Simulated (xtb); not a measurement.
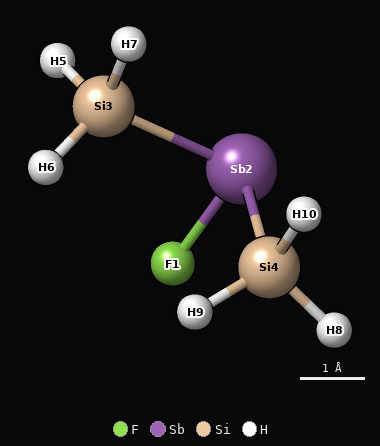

Figure 1. The input geometry (ball-and-stick view, seen at an oblique angle; atoms are numbered from 1 in the order of the input). Sticks mark near contacts. Bond lengths as drawn: F–Sb 2.05 Å, H–Si 1.46 Å and Sb–Si 2.57 Å.

## Energy and gradient calculation of Si2SbH6F

The run: energy and gradient calculation of Si2SbH6F, SMILES [F][Sb]([SiH3])[SiH3]. Method and program: GFN2-xTB (xtb 6.7.1).

The geometry was optimised with GFN2-xTB.

## Input (struc.tmol)
```
$coord
     -3.981794674046     -1.908988103014     -1.416434768083  f
     -0.219557829790     -1.911350260670     -2.349031618121  sb
     -0.150322044036      2.930487118585     -2.051080389777  si
      0.927645767591     -2.596045278775      2.315116703362  si
     -1.336956666733      4.013268062651     -4.296241321731  h
     -1.339617401117      4.013413571563      0.189314652891  h
      2.509119766768      3.694588428447     -2.064983104876  h
      0.456756252953     -5.224771481149      3.013189092703  h
     -0.358430023236     -0.955997328639      4.121186542177  h
      3.650193092601     -2.151547679193      2.544818582989  h
$end
```

Hardware: 1 thread of Arm Neoverse V1, 24 GiB of memory available, shared host.

Launched with:
```bash
xtb --json --grad --parallel 1 -- struc.tmol > out.txt
```

## Output
```
* xtb version 6.7.1
   ID    Z sym.   atoms
    1    9 f      1
    2   51 sb     2
    3   14 si     3, 4
    4    1 h      5-10

           -------------------------------------------------
          |                Calculation Setup                |
           -------------------------------------------------

          program call               : xtb --json --grad --parallel 1 -- struc.tmol
          coordinate file            : struc.tmol
          omp threads                :                     1

           -------------------------------------------------
          |                 G F N 2 - x T B                 |
           -------------------------------------------------

      * Hamiltonian:
        H0-scaling (s, p, d)           1.850000    2.230000    2.230000
        zeta-weighting                 0.500000
      * Dispersion:
        s8                             2.700000
        a1                             0.520000
        a2                             5.000000
        s9                             5.000000
      * Repulsion:
        kExp                           1.500000    1.000000
        rExp                           1.000000
      * Coulomb:
        alpha                          2.000000
        third order                    shell-resolved
        anisotropic                    true
        a3                             3.000000
        a5                             4.000000
        cn-shift                       1.200000
        cn-exp                         4.000000
        max-rad                        5.000000

          ...................................................
          :                      SETUP                      :
          :.................................................:
          :  # basis functions                  40          :
          :  # atomic orbitals                  37          :
          :  # shells                           17          :
          :  # electrons                        26          :
          :  max. iterations                   250          :
          :  Hamiltonian                  GFN2-xTB          :
          :  restarted?                      false          :
          :  GBSA solvation                  false          :
          :  PC potential                    false          :
          :  electronic temp.          300.0000000     K    :
          :  accuracy                    1.0000000          :
          :  -> integral cutoff          0.2500000E+02      :
          :  -> integral neglect         0.1000000E-07      :
          :  -> SCF convergence          0.1000000E-05 Eh   :
          :  -> wf. convergence          0.1000000E-03 e    :
          :  Broyden damping             0.4000000          :
          :  net charge                          0          :
          :  unpaired electrons                  0          :
          ...................................................

 iter      E             dE          RMSdq      gap      omega  full diag
   1    -13.3897285 -0.133897E+02  0.104E+01    2.85       0.0  T
   2    -13.4629259 -0.731975E-01  0.671E+00    2.82       1.0  T
   3    -13.5610954 -0.981695E-01  0.410E+00    2.92       1.0  T
   4    -13.5787293 -0.176339E-01  0.171E+00    2.93       1.0  T
   5    -13.5764264  0.230297E-02  0.139E+00    2.94       1.0  T
   6    -13.5790778 -0.265141E-02  0.169E-01    2.97       1.0  T
   7    -13.5790751  0.270085E-05  0.179E-01    2.97       1.0  T
   8    -13.5790859 -0.107827E-04  0.323E-02    2.96       1.0  T
   9    -13.5790909 -0.509738E-05  0.119E-02    2.96       2.7  T
  10    -13.5790910 -0.365916E-08  0.272E-03    2.96      11.6  T
  11    -13.5790910 -0.146793E-07  0.157E-03    2.96      20.1  T
  12    -13.5790910 -0.403511E-08  0.441E-04    2.96      71.7  T
  13    -13.5790910 -0.261442E-09  0.267E-04    2.96     118.5  T

   *** convergence criteria satisfied after 13 iterations ***

         #    Occupation            Energy/Eh            Energy/eV
      -------------------------------------------------------------
         1        2.0000           -0.8147994             -22.1718
       ...           ...                  ...                  ...
         7        2.0000           -0.4435324             -12.0691
         8        2.0000           -0.4397683             -11.9667
         9        2.0000           -0.4391243             -11.9492
        10        2.0000           -0.4387511             -11.9390
        11        2.0000           -0.4372416             -11.8979
        12        2.0000           -0.3634041              -9.8887
        13        2.0000           -0.3523664              -9.5884 (HOMO)
        14                         -0.2434364              -6.6242 (LUMO)
        15                         -0.2170146              -5.9053
        16                         -0.2035944              -5.5401
        17                         -0.1900345              -5.1711
        18                         -0.1897265              -5.1627
       ...                                ...                  ...
        37                          1.0366042              28.2074
      -------------------------------------------------------------
                  HL-Gap            0.1089300 Eh            2.9641 eV
             Fermi-level           -0.2979014 Eh           -8.1063 eV

 SCC (total)                   0 d,  0 h,  0 min,  0.007 sec
 SCC setup                      ...        0 min,  0.000 sec (  0.947%)
 Dispersion                     ...        0 min,  0.000 sec (  0.521%)
 classical contributions        ...        0 min,  0.000 sec (  0.119%)
 integral evaluation            ...        0 min,  0.001 sec ( 12.881%)
 iterations                     ...        0 min,  0.004 sec ( 61.619%)
 molecular gradient             ...        0 min,  0.002 sec ( 22.769%)
 printout                       ...        0 min,  0.000 sec (  0.906%)

         :::::::::::::::::::::::::::::::::::::::::::::::::::::
         ::                     SUMMARY                     ::
         :::::::::::::::::::::::::::::::::::::::::::::::::::::
         :: total energy             -13.516643542131 Eh    ::
         :: gradient norm              0.000366037605 Eh/a0 ::
         :: HOMO-LUMO gap              2.964136013418 eV    ::
         ::.................................................::
         :: SCC energy               -13.579081287400 Eh    ::
         :: -> isotropic ES            0.052580910382 Eh    ::
         :: -> anisotropic ES          0.002897499536 Eh    ::
         :: -> anisotropic XC          0.003487157066 Eh    ::
         :: -> dispersion             -0.007770040135 Eh    ::
         :: repulsion energy           0.062437745269 Eh    ::
         :: add. restraining           0.000000000000 Eh    ::
         :: total charge               0.000000000000 e     ::
         :::::::::::::::::::::::::::::::::::::::::::::::::::::

           -------------------------------------------------
          |                Property Printout                |
           -------------------------------------------------

    * Orbital Energies and Occupations

         #    Occupation            Energy/Eh            Energy/eV
      -------------------------------------------------------------
         1        2.0000           -0.8147994             -22.1718
         2        2.0000           -0.7275911             -19.7988
         3        2.0000           -0.7110423             -19.3484
         4        2.0000           -0.6665663             -18.1382
         5        2.0000           -0.4494487             -12.2301
         6        2.0000           -0.4436337             -12.0719
         7        2.0000           -0.4435324             -12.0691
         8        2.0000           -0.4397683             -11.9667
         9        2.0000           -0.4391243             -11.9492
        10        2.0000           -0.4387511             -11.9390
        11        2.0000           -0.4372416             -11.8979
        12        2.0000           -0.3634041              -9.8887
        13        2.0000           -0.3523664              -9.5884 (HOMO)
        14                         -0.2434364              -6.6242 (LUMO)
        15                         -0.2170146              -5.9053
        16                         -0.2035944              -5.5401
        17                         -0.1900345              -5.1711
        18                         -0.1897265              -5.1627
        19                         -0.1758788              -4.7859
        20                         -0.1722159              -4.6862
        21                         -0.1238180              -3.3693
        22                         -0.1049533              -2.8559
        23                         -0.1048470              -2.8530
        24                         -0.0820787              -2.2335
       ...                                ...                  ...
        37                          1.0366042              28.2074
      -------------------------------------------------------------
                  HL-Gap            0.1089300 Eh            2.9641 eV
             Fermi-level           -0.2979014 Eh           -8.1063 eV

     #   Z          covCN         q      C6AA      α(0)
     1   9          0.708    -0.403    13.566     4.349
     2  51          2.545     0.203   372.383    36.840
     3  14          3.675     0.396    99.922    19.153
     4  14          3.675     0.396    99.923    19.154
     5   1          0.919    -0.094     5.347     3.616
     6   1          0.919    -0.076     4.798     3.426
     7   1          0.918    -0.126     6.583     4.013
     8   1          0.919    -0.093     5.340     3.614
     9   1          0.919    -0.076     4.801     3.427
    10   1          0.918    -0.127     6.594     4.016

 Mol. C6AA /au·bohr⁶  :       3207.107307
 Mol. C8AA /au·bohr⁸  :     185882.426707
 Mol. α(0) /au        :        101.608192

Wiberg/Mayer (AO) data.
largest (>0.10) Wiberg bond orders for each atom

 ---------------------------------------------------------------------------
     #   Z sym  total        # sym  WBO       # sym  WBO       # sym  WBO
 ---------------------------------------------------------------------------
     1   9      1.021 --     2      1.002
     2  51      3.021 --     1      1.002     3      0.890     4      0.890
     3  14      3.605 --     5      0.892     2      0.890     7      0.887
                             6      0.881
     4  14      3.605 --     8      0.892     2      0.890    10      0.887
                             9      0.881
     5   1      0.991 --     3      0.892
     6   1      0.994 --     3      0.881
     7   1      0.984 --     3      0.887
     8   1      0.991 --     4      0.892
     9   1      0.994 --     4      0.881
    10   1      0.984 --     4      0.887
 ---------------------------------------------------------------------------

Topologies differ in total number of bonds
Writing topology from bond orders to xtbtopo.mol

molecular dipole:
                 x           y           z       tot (Debye)
 q only:        1.299       0.198      -0.072
   full:        1.378       0.066      -0.261       3.569
molecular quadrupole (traceless):
                xx          xy          yy          xz          yz          zz
 q only:       -7.111      -4.757       2.663      -3.374       0.074       4.448
  q+dip:       -6.658      -5.680       1.704      -5.194       1.843       4.954
   full:       -5.826      -4.945       1.806      -4.218       0.487       4.020

           -------------------------------------------------
          | TOTAL ENERGY              -13.516643542131 Eh   |
          | GRADIENT NORM               0.000366037605 Eh/α |
          | HOMO-LUMO GAP               2.964136013418 eV   |
           -------------------------------------------------

------------------------------------------------------------------------
------------------------------------------------------------------------
 total:
 *  cpu-time:     0 d,  0 h,  0 min,  0.016 sec
 * ratio c/w:     1.000 speedup
 SCF:
 *  cpu-time:     0 d,  0 h,  0 min,  0.007 sec
 * ratio c/w:     1.000 speedup
```

## Standard error
```
normal termination of xtb
```

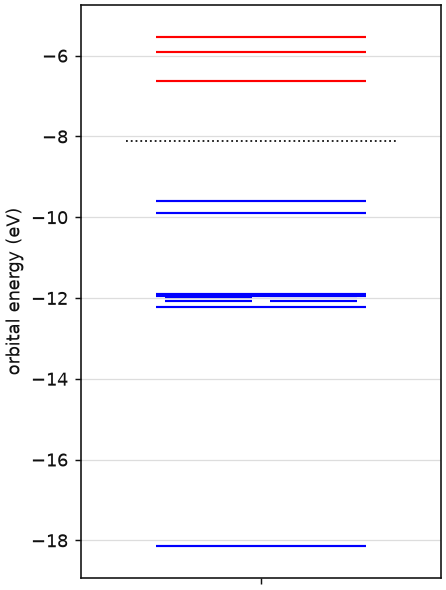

Figure 2. Orbital energies near the frontier; the dotted line parts filled from empty levels, and levels within 0.02 eV of each other stand side by side. Highest filled −9.59 eV, lowest empty −6.62 eV, 2.97 eV apart.

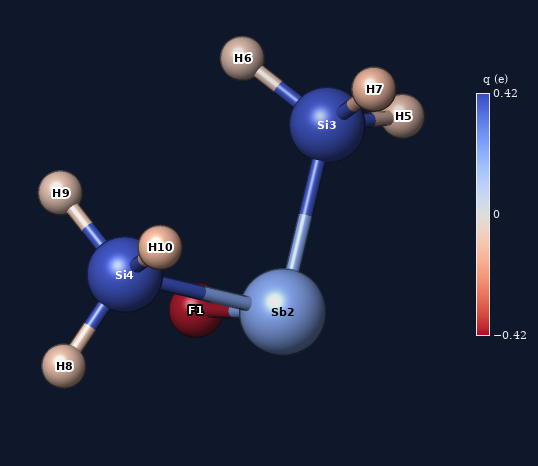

Figure 3. Mulliken charges, as the colour of each atom (ball-and-stick view, seen at a tilt; atoms are numbered from 1 in the order of the input). By element: F −0.40, Sb +0.20, Si +0.40 and H −0.13 to −0.08 e.

## Key numbers

| quantity | value |
| --- | --- |
| outcome | converged |
| electrons treated | 26 |
| total energy | −13.516644 hartree |
| dispersion energy | −0.007770 hartree |
| basis functions | 40 |
| largest force | 0.011 eV/Å |
| HOMO | −9.59 eV |
| LUMO | −6.62 eV |
| dipole moment | 3.57 D |
| peak memory | 0.072 GiB |
